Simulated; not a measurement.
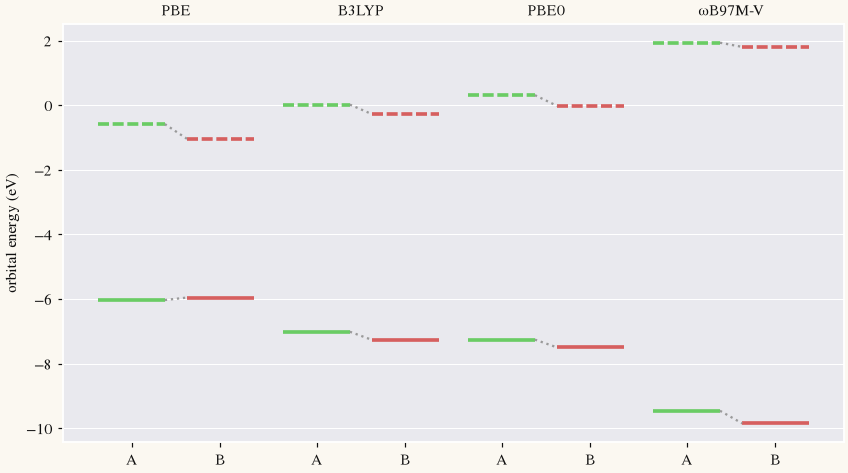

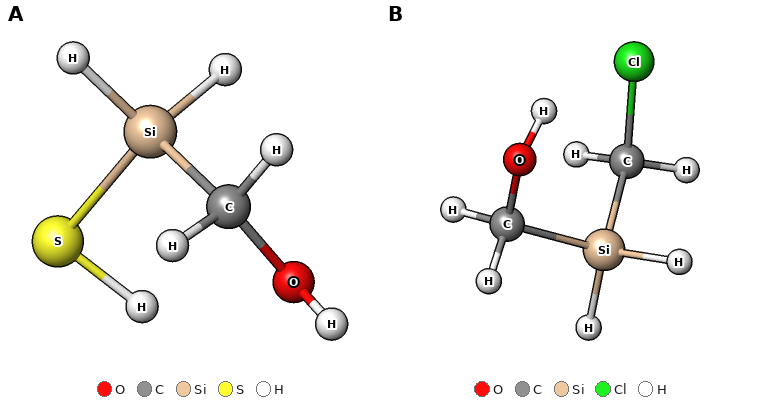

One change: A, CH₆OSSi (SMILES OC[SiH2]S), becomes B, C₂H₇ClOSi (SMILES OC[SiH2]CCl). SH on Si is replaced by CH₂Cl (bound through C). HOMO (solid) and LUMO (dashed) computed in def2-TZVPP at PBE0-D4/def2-TZVP geometries, both minima by their frequencies, gas phase. Empty levels above zero depend strongly on the basis.

What does the change do to HOMO and LUMO?

Answer. PBE: the HOMO rises by 0.08 eV, the LUMO falls by 0.46 eV, and the separation goes from 5.45 to 4.91 eV. B3LYP: the HOMO falls by 0.25 eV, the LUMO falls by 0.30 eV, and the separation goes from 7.03 to 6.99 eV. PBE0: the HOMO falls by 0.24 eV, the LUMO falls by 0.33 eV, and the separation goes from 7.56 to 7.47 eV. ωB97M-V: the HOMO falls by 0.39 eV, the LUMO falls by 0.13 eV, and the separation goes from 11.39 to 11.65 eV.

Do the functionals agree on the effect?

Answer. Not on every direction; the HOMO shift lies between −0.39 and 0.08 eV and the LUMO shift between −0.46 and −0.13 eV, while the separations themselves differ by up to 6.7 eV between functionals.

Caveats: one conformer of each flexible molecule.
